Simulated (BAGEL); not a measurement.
# PBE0/cc-pVDZ (density fitting with cc-pvqz-jkfit) run of C4N2 (2-butynedinitrile)

Aim: the energy change on altering one bond length of C4N2 (2-butynedinitrile) at PBE0/cc-pVDZ (density fitting with cc-pvqz-jkfit), from 2 runs. 

The results are computed with BAGEL 1.2.2.

1 further run of the same task is left out (set aside as unsound or not needed). Runs told in other sessions of the task aren't counted.

## Step 1: The molecule

C4N2: 6 atoms, total charge 0, spin state singlet. SMILES: `N#CC#CC#N`. Geometry: relaxed at PBE0-D4/def2-TZVP.

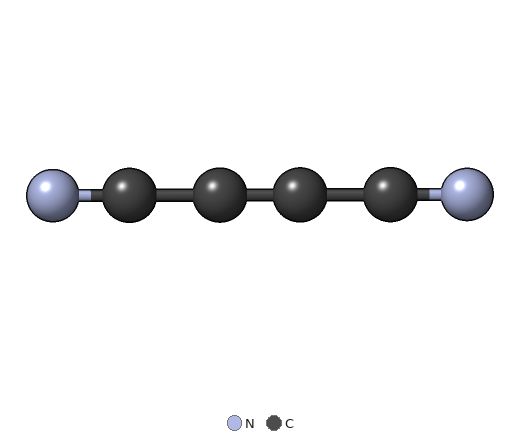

Viewed from a chosen angle; nitrogen light blue, carbon dark grey.

## Step 2: The energy at PBE0/cc-pVDZ (density fitting with cc-pvqz-jkfit)

File input.json:

```json
{ "bagel": [

{
  "title": "molecule",
  "basis": "cc-pvdz.json",
  "df_basis": "cc-pvqz-jkfit",
  "angstrom": "true",
  "geometry": [
    { "atom": "N", "xyz": [       0.017130,      -3.020460,       0.788950 ] },
    { "atom": "C", "xyz": [       0.010700,      -1.902840,       0.497280 ] },
    { "atom": "C", "xyz": [       0.003160,      -0.583760,       0.152900 ] },
    { "atom": "C", "xyz": [      -0.003500,       0.583960,      -0.152150 ] },
    { "atom": "C", "xyz": [      -0.010740,       1.902850,      -0.497210 ] },
    { "atom": "N", "xyz": [      -0.016750,       3.020250,      -0.789760 ] }
  ]
},

{
  "title": "ks",
  "xc_func": "pbe0"
},

{
  "title": "print",
  "file": "orbitals.molden",
  "orbitals": "true"
}

]}
```

The basis set cc-pVDZ is read from a file made from the Basis Set Exchange's data (not shown).

Launch:

```
$ BAGEL_NUM_THREADS=1 BAGEL input.json > input.out
```

The program printed:

```text
* using 1 threads per process

  ===============================================================
  ===============================================================

  *** Geometry ***

  { "atom" : "N", "xyz" : [      0.032371,     -5.707842,      1.490899 ] },
  { "atom" : "C", "xyz" : [      0.020220,     -3.595846,      0.939723 ] },
  { "atom" : "C", "xyz" : [      0.005972,     -1.103147,      0.288939 ] },
  { "atom" : "C", "xyz" : [     -0.006614,      1.103524,     -0.287522 ] },
  { "atom" : "C", "xyz" : [     -0.020296,      3.595865,     -0.939591 ] },
  { "atom" : "N", "xyz" : [     -0.031653,      5.707445,     -1.492430 ] },

  Number of auxiliary basis functions:      636

  Since a DF basis is specified, we compute 2- and 3-index integrals:
    o Being stored without compression. Storage requirement is 0.036 GB

  Number of basis functions:       84
  Number of electrons      :       38

    * METHOD: MOLECULE                             0.66

  *** Kohn-Sham DFT ***

    * Removing 9985 points whose weight is below 1.00e-10
    * Grid points: 79451

  === Nuclear Repulsion ===
   144.3525905111

       - DIIS with orbital gradients will be used.

  === KS iteration (pbe0 / cc-pvdz.json) ===
      0       -222.61253310          0.11358044           0.46
      1       -212.32247857          0.14441345           0.44
      2       -193.43278525          0.17878382           0.44
      3       -246.58318343          0.11064444           0.43
      4       -252.88810077          0.10101908           0.43
      5       -256.04120529          0.08904516           0.43
      6       -257.66086629          0.07637229           0.43
      7       -247.77151525          0.14143666           0.44
      8       -260.29885650          0.04828160           0.43
      9       -261.13968876          0.02812496           0.43
     10       -261.50044517          0.00675847           0.43
     11       -261.50398538          0.00606105           0.44
     12       -261.51793756          0.00137683           0.43
     13       -261.51880426          0.00055289           0.44
     14       -261.51895686          0.00019099           0.44
     15       -261.51896717          0.00010331           0.44
     16       -261.51897182          0.00003172           0.44
     17       -261.51897197          0.00002525           0.44
     18       -261.51897222          0.00001321           0.44
     19       -261.51897225          0.00000779           0.43
     20       -261.51897228          0.00000118           0.44
     21       -261.51897228          0.00000083           0.45
     22       -261.51897228          0.00000014           0.44
     23       -261.51897228          0.00000008           0.44
     24       -261.51897228          0.00000005           0.44
     25       -261.51897228          0.00000002           0.44
     26       -261.51897228          0.00000003           0.45
     27       -261.51897228          0.00000000           0.44
    * SCF iteration converged.

    * Permanent dipole moment:
           (    0.000240,    -0.000129,    -0.000510) a.u.

    * METHOD: KS                                  12.97

    * METHOD: PRINT                                0.03

  ===============================================================
```

Wall time 14 s (1 thread of Arm Neoverse N1, shared host); peak memory 0.34 GiB.

## Step 3: The distorted shape at the same level

File dft.json:

```json
{ "bagel": [

{
  "title": "molecule",
  "basis": "cc-pvdz.json",
  "df_basis": "cc-pvqz-jkfit",
  "angstrom": true,
  "geometry": [
    { "atom": "N", "xyz": [    0.018031,   -3.188032,    0.832823 ] },
    { "atom": "C", "xyz": [    0.011601,   -2.070412,    0.541153 ] },
    { "atom": "C", "xyz": [    0.004061,   -0.751332,    0.196773 ] },
    { "atom": "C", "xyz": [   -0.002599,    0.416388,   -0.108277 ] },
    { "atom": "C", "xyz": [   -0.009839,    1.735278,   -0.453337 ] },
    { "atom": "N", "xyz": [   -0.016750,    3.020250,   -0.789760 ] }
  ]
},
{
  "title": "ks",
  "xc_func": "pbe0"
},
{
  "title": "print",
  "file": "orbitals.molden",
  "orbitals": true
}

]}
```

The basis set cc-pVDZ is read from a file made from the Basis Set Exchange's data (not shown).

Launch:

```
$ BAGEL_NUM_THREADS=1 BAGEL dft.json > dft.out
```

The program printed:

```text
* using 1 threads per process

  ===============================================================
  ===============================================================

  *** Geometry ***

  { "atom" : "N", "xyz" : [      0.034074,     -6.024507,      1.573807 ] },
  { "atom" : "C", "xyz" : [      0.021923,     -3.912512,      1.022631 ] },
  { "atom" : "C", "xyz" : [      0.007674,     -1.419812,      0.371847 ] },
  { "atom" : "C", "xyz" : [     -0.004911,      0.786859,     -0.204614 ] },
  { "atom" : "C", "xyz" : [     -0.018593,      3.279200,     -0.856683 ] },
  { "atom" : "N", "xyz" : [     -0.031653,      5.707445,     -1.492430 ] },

  Number of auxiliary basis functions:      636

  Since a DF basis is specified, we compute 2- and 3-index integrals:
    o Being stored without compression. Storage requirement is 0.036 GB

  Number of basis functions:       84
  Number of electrons      :       38

    * METHOD: MOLECULE                             0.68

  *** Kohn-Sham DFT ***

    * Removing 9770 points whose weight is below 1.00e-10
    * Grid points: 79666

  === Nuclear Repulsion ===
   140.7543715236

       - DIIS with orbital gradients will be used.

  === KS iteration (pbe0 / cc-pvdz.json) ===
      0       -221.78583791          0.11198332           0.52
      1       -208.52158885          0.11862296           0.48
      2       -201.71300735          0.16485825           0.47
      3       -248.93588072          0.11147463           0.48
      4       -254.72678804          0.08472322           0.47
      5       -258.88604593          0.06912915           0.48
      6       -252.06618114          0.10036865           0.47
      7       -240.10113206          0.16159567           0.49
      8       -259.92860218          0.04947897           0.48
      9       -261.20057481          0.02518708           0.45
     10       -261.39004623          0.01412088           0.45
     11       -261.46870482          0.00469185           0.45
     12       -261.46380050          0.00503090           0.46
     13       -261.47665152          0.00165367           0.48
     14       -261.47786674          0.00036456           0.48
     15       -261.47792452          0.00004948           0.47
     16       -261.47792557          0.00002124           0.45
     17       -261.47792523          0.00003774           0.44
     18       -261.47792577          0.00000694           0.45
     19       -261.47792580          0.00000259           0.45
     20       -261.47792579          0.00000384           0.44
     21       -261.47792580          0.00000160           0.44
     22       -261.47792580          0.00000040           0.45
     23       -261.47792580          0.00000015           0.45
     24       -261.47792580          0.00000023           0.47
     25       -261.47792580          0.00000009           0.45
     26       -261.47792580          0.00000002           0.45
     27       -261.47792580          0.00000002           0.44
     28       -261.47792580          0.00000001           0.44
    * SCF iteration converged.

    * Permanent dipole moment:
           (   -0.000028,     0.045938,    -0.012534) a.u.

    * METHOD: KS                                  14.12

    * METHOD: PRINT                                0.03

  ===============================================================
```

Wall time 15 s (1 thread of Arm Neoverse N1, shared host); peak memory 0.34 GiB.

## Step 4: Results

At PBE0/cc-pVDZ (density fitting with cc-pvqz-jkfit):

```
                                                         quantity          value
                                        first shape: total energy  -261.51897 Eh
                                       first shape: dipole moment         0.00 D
                                         first shape: HOMO energy       -9.33 eV
                                         first shape: LUMO energy       -3.04 eV
                                       first shape: HOMO–LUMO gap        6.29 eV
                                    distorted shape: total energy  -261.47793 Eh
                                   distorted shape: dipole moment         0.12 D
                                     distorted shape: HOMO energy       -9.02 eV
                                     distorted shape: LUMO energy       -3.53 eV
                                   distorted shape: HOMO–LUMO gap        5.49 eV
energy change with the C5–N6 bond stretched from 1.155 to 1.328 Å       1.117 eV
```

With the C5–N6 bond stretched from 1.155 to 1.328 Å the energy rises by 1.12 eV (26 kcal/mol). The first shape isn't relaxed at this level, so the change isn't measured from a minimum.
